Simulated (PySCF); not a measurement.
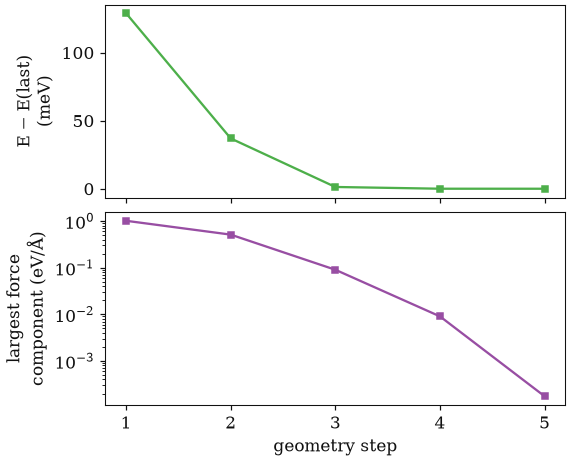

History of a geometry optimisation. The run: FmH2 molecule, multiplicity 3, by UKS-based PBE0, Fm Stuttgart RSC 1997 with ECP60, H def2-TZVP; non-relativistic Hamiltonian with scalar-relativistic core potentials; density fitting (PySCF). The start has point group D∞h, which is kept. A held symmetry can leave a saddle point.

The optimisation met its thresholds at geometry 5, counting the start as the first. The energy fell by about 130 meV from the first step to the last. The largest force component goes from about 1 eV/Å at the start to 1.7 × 10⁻⁴ eV/Å at the end.

Time and hardware: the PySCF run behind this (3 atoms in its input) took 9.9 s on 4 threads (processor not recorded).
